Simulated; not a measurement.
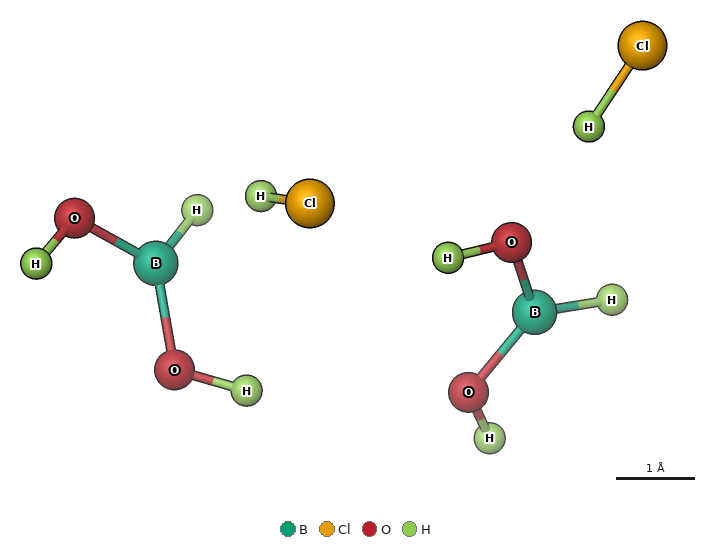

Two geometries of BH4O2Cl (started from a transition state, displaced along its imaginary mode), drawn at one scale. One is the start of a relaxation, the other its converged end. The picture is a ball-and-stick view, seen at a tilt.

Computed with RKS PBE0-D4/def2-TZVP. Settings: force threshold 0.005 eV/Å; at most 200 steps.

Q: Which of the two is the end point?

A: The right one is the relaxed one. The energy falls by 22.7 kcal/mol in 37 accepted moves (43 points after the start). Largest force component: 2.6 eV/Å at the start, 0.0024 eV/Å at the end. The line search rejected the trial steps at points 6, 7, 10, 21, 27, 29 of the run, counted from 0. The Cl atom moves most after the best rigid fit: 2.08 Å. Largest moves by element: Cl 2.08 Å, H 1.89 Å, O 1.12 Å, B 0.72 Å. Some distances before and after: B–Cl 2.514 → 4.123 Å, B–H 1.624 → 2.891 Å, B–O 1.400 → 1.356 Å, B–H 1.167 → 1.195 Å. Among the angles between lasting bonds that change: O–B–H 114.6° → 118.1°, O–B–O 121.9° → 118.4°. Among other motions, groups turn about B–O by about 35°.

The PBE0-D4/def2-TZVP run behind this (8 atoms in its input) needed 96 s of wall time on 2 threads of Arm Neoverse V2. Command: `dft run in.yaml --threads 2 --pin off --events-out ev --progress --plain --max-ram 4352MiB`. The host was shared with other jobs. The program was a development build.
